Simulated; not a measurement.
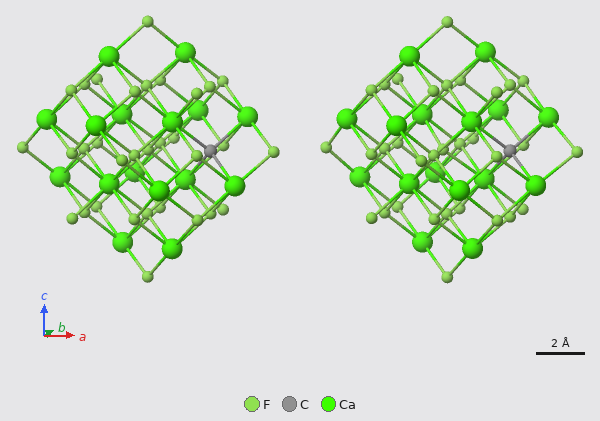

Two geometries of a defect cell of composition F63CCa32 (cell charge −1), drawn at one scale. One is the start of a relaxation, the other its converged end. Style: ball-and-stick. Shown: the atoms within 5.8 Å of the atom that moves most (axes of the cell of the calculation (origin shifted)), from a free direction.

Method: DFT, PBEsol, PAW, plane waves. Settings: plane-wave cutoff 420 eV; k-point mesh 1 × 1 × 1; mesh shifted by (0.25, 0.25, 0.25); collinear spin; atoms relaxed in a fixed cell; force threshold 0.03 eV/Å; at most 80 steps.

> Which geometry has the lower energy?

The right one is the relaxed one. The atoms of the start lie slightly off their symmetric places, so part of the fall in energy undoes that. The energy falls by 0.992 eV per cell of the calculation in 5 geometry steps. The largest force component goes from 1.5 to 0.012 eV/Å. The largest move is that of an F atom, 0.21 Å along −a. By element the largest moves are F 0.21 Å, Ca 0.09 Å, C 0.02 Å. The cell doesn't change. Near-neighbour distances that change, for instance: Ca–F 2.384 → 2.245 Å, Ca–F 2.404 → 2.282 Å, Ca–F 2.300 → 2.417 Å, Ca–F 2.347 → 2.245 Å. Bond angles that change, for instance: Ca–F–Ca 108.0° → 116.9°, Ca–F–Ca 109.9° → 102.5°, Ca–F–Ca 110.9° → 116.9°. The run took 13 s on 1 × NVIDIA GB200 with 8 threads of Arm Neoverse-V2, peak memory 2.1 GiB.

Limits of the set-up: the cell is charged, on a uniform background, and energies carry no finite-size correction.
